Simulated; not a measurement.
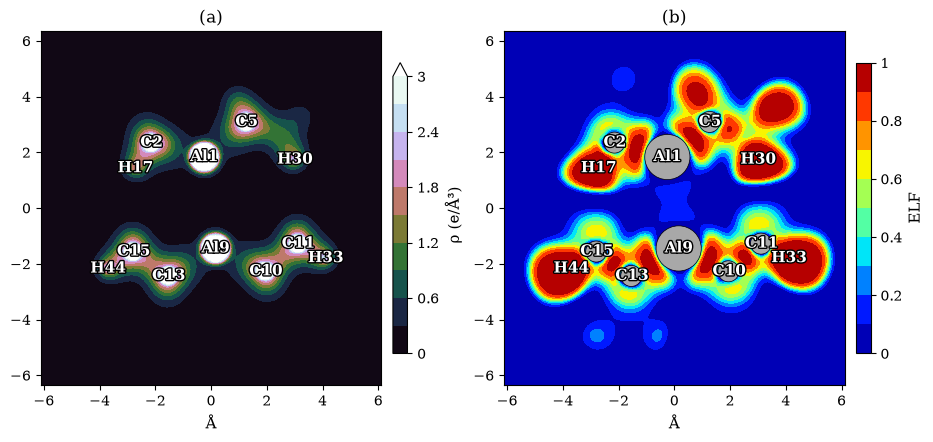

Figure. C12H28Al2Cl2 ((iPr2Al-mu-Cl)2). (a) electron density; (b) ELF on the plane of atoms Al9, C13 and C15. Grey discs cover the atomic cores in the ELF map.

Geometry: r2SCAN-D4/def2-SVP.

The calculation used an electronic-structure code, RKS PBE0-D4/def2-TZVP.

Input file:

```
crystal:
  periodic: [false, false, false]
  atoms:
    - {symbol: Al, position_ang: [1.344054, -0.669248, -0.296118]}
    - {symbol: C, position_ang: [2.176090, -1.476970, 1.292964]}
    - {symbol: C, position_ang: [3.443009, -0.714495, 1.709237]}
    - {symbol: C, position_ang: [2.478039, -2.963892, 1.050031]}
    - {symbol: C, position_ang: [2.051915, -0.798789, -2.129509]}
    - {symbol: C, position_ang: [1.643035, -2.141141, -2.761902]}
    - {symbol: C, position_ang: [1.722692, 0.370027, -3.065419]}
    - {symbol: Cl, position_ang: [0.756019, 1.535048, 0.227301]}
    - {symbol: Al, position_ang: [-1.482873, 0.884084, 0.420675]}
    - {symbol: C, position_ang: [-2.536785, 1.803876, -0.960345]}
    - {symbol: C, position_ang: [-1.967024, 1.704360, -2.379887]}
    - {symbol: C, position_ang: [-2.767668, 3.268653, -0.553376]}
    - {symbol: C, position_ang: [-1.957019, 0.781717, 2.326550]}
    - {symbol: C, position_ang: [-3.377951, 0.212275, 2.476187]}
    - {symbol: C, position_ang: [-0.958138, 0.018000, 3.203199]}
    - {symbol: Cl, position_ang: [-0.924627, -1.258397, -0.325814]}
    - {symbol: H, position_ang: [1.446579, -1.406500, 2.122894]}
    - {symbol: H, position_ang: [4.209114, -0.726018, 0.912341]}
    - {symbol: H, position_ang: [3.235277, 0.342270, 1.949432]}
    - {symbol: H, position_ang: [3.912609, -1.166014, 2.603400]}
    - {symbol: H, position_ang: [2.929113, -3.438021, 1.942109]}
    - {symbol: H, position_ang: [1.571248, -3.541965, 0.800567]}
    - {symbol: H, position_ang: [3.196123, -3.104310, 0.221816]}
    - {symbol: H, position_ang: [3.154131, -0.821891, -1.984805]}
    - {symbol: H, position_ang: [1.917274, -3.009786, -2.137733]}
    - {symbol: H, position_ang: [0.552224, -2.189864, -2.928833]}
    - {symbol: H, position_ang: [2.125005, -2.285844, -3.746864]}
    - {symbol: H, position_ang: [2.202449, 0.241306, -4.053623]}
    - {symbol: H, position_ang: [2.053343, 1.341624, -2.661586]}
    - {symbol: H, position_ang: [0.636145, 0.446562, -3.245426]}
    - {symbol: H, position_ang: [-3.523592, 1.292966, -0.951917]}
    - {symbol: H, position_ang: [-1.843808, 0.658329, -2.706832]}
    - {symbol: H, position_ang: [-2.622501, 2.204483, -3.117052]}
    - {symbol: H, position_ang: [-0.977177, 2.188757, -2.449765]}
    - {symbol: H, position_ang: [-3.240141, 3.362960, 0.439921]}
    - {symbol: H, position_ang: [-3.422190, 3.792382, -1.275026]}
    - {symbol: H, position_ang: [-1.818491, 3.833903, -0.520286]}
    - {symbol: H, position_ang: [-1.978704, 1.836877, 2.674268]}
    - {symbol: H, position_ang: [-3.705680, 0.209157, 3.532632]}
    - {symbol: H, position_ang: [-3.433047, -0.834555, 2.125584]}
    - {symbol: H, position_ang: [-4.127474, 0.788796, 1.906503]}
    - {symbol: H, position_ang: [-0.886330, -1.041450, 2.899083]}
    - {symbol: H, position_ang: [0.057331, 0.445071, 3.148770]}
    - {symbol: H, position_ang: [-1.261608, 0.025683, 4.266663]}
basis:
  gaussian: {orbitals: def2-TZVP, fitting: {mean_field: def2-universal-jkfit}, initial_orbitals: start.molden}
hamiltonian: {xc: pbe0, dispersion: d4}
scf: {omitted_lower_state_checks: [starts]}
output: {orbitals: {seedname: orbitals}}
```

Launched as:

```sh
dft run in.yaml --threads 2 --pin off --events-out ev --progress --plain --max-ram 32768MiB --backend cuda --devices 0, --max-vram 18GiB
```

Q: What does the map show?

A: The plane passes through Al, C and H nuclei.
C–C (1.53 Å): ρ is about 1.6 e/Å³ halfway; the ELF peaks at about 0.95 between the atoms (a shared electron pair).
C–Al (1.97 Å): ρ at the midpoint is about 0.73 e/Å³; the ELF peaks at about 0.95 between the atoms, as expected for a shared but strongly polarised pair.
C–H (1.11 Å): ρ is about 1.9 e/Å³ halfway; the ELF climbs to about 1 towards the hydrogen, as it does in any bond to H (an ordinary covalent bond to hydrogen).

The PBE0-D4/def2-TZVP single point behind this (44 atoms in its input) took 4.7 s (wall time) on one NVIDIA H100 GPU, with 2 threads of AMD EPYC 7R13. The host and GPU were shared, and the program was a development build.
